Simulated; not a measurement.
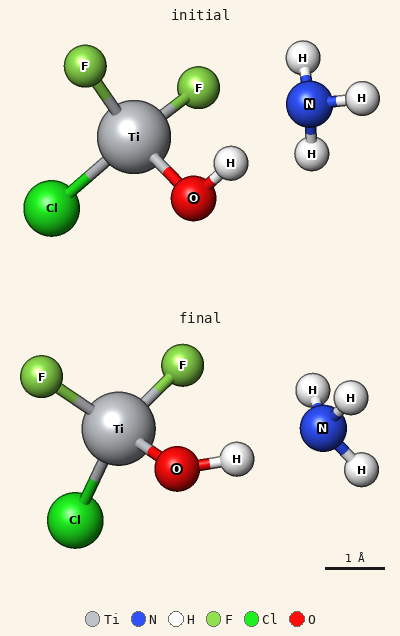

The structure of TiNH₄OClF₂ before (top) and after (bottom) a relaxation, at one scale.

Style: ball-and-stick. Shown at a tilt.

The run was meant to prepare an end point of a later path (reaction) calculation, from a guessed geometry; whether the relaxed structure still is that end point isn't judged here.

Method: RKS B3LYP-D4/def2-SVP.

Input file:
```yaml
crystal:
  periodic: [false, false, false]
  atoms:
    - { symbol: Ti, position_ang: [0.081696, 0.660134, -0.505909] }
    - { symbol: "N", position_ang: [0.572561, 0.19199, 2.695138] }
    - { symbol: H, position_ang: [0.117552, -0.686012, 2.437877] }
    - { symbol: H, position_ang: [0.81828, 0.139429, 3.684507] }
    - { symbol: F, position_ang: [1.362858, -0.365282, -1.083157] }
    - { symbol: Cl, position_ang: [-0.880452, 1.731507, -2.160955] }
    - { symbol: F, position_ang: [-1.075222, -0.375267, 0.310223] }
    - { symbol: O, position_ang: [0.740555, 1.838848, 0.745355] }
    - { symbol: H, position_ang: [1.138618, 1.298088, 1.484891] }
    - { symbol: H, position_ang: [-0.145044, 0.934865, 2.58053] }
basis:
  gaussian: { orbitals: def2-SVP }
hamiltonian:
  xc: b3lyp
  dispersion: d4
relax:
  f_tol: 0.03
  max_steps: 50
output:
  orbitals: {}
```

Launched with:
```bash
dft run input.yaml --threads 4 --pin off --max-ram 5120MiB --backend cpu --events-out ev --progress --plain --runs-dir out
```

### What changed between the two?

Over 13 geometry steps the energy falls by 51.8 kJ/mol. Largest force component: 2 eV/Å at the start, 0.016 eV/Å at the end. The atom that moves furthest after the best rigid fit is H10 (0.88 Å). Largest moves by element: H 0.88 Å, F 0.76 Å, O 0.67 Å, N 0.47 Å, Cl 0.44 Å, Ti 0.35 Å. Some distances before and after: Ti1–N2 3.272 → 3.603 Å, Ti1–O8 1.841 → 1.726 Å, O8–H9 0.999 → 1.035 Å, Ti1–Cl6 2.194 → 2.219 Å. Bond angles that change, for instance: Ti1–O8–H9 107.4° → 119.7°, F7–Ti1–O8 107.3° → 103.3°, F5–Ti1–F7 107.0° → 111.0°. Among other motions, groups turn about Ti1–O8 by about 70°.

Cost: the B3LYP-D4/def2-SVP relaxation behind this (10 atoms in its input) took 69 s of wall time on 4 threads of Intel Xeon Platinum 8259CL (Skylake/Cascade Lake), with a peak memory of 0.38 GiB. The host was shared, so the time is rough. The program was a development build.
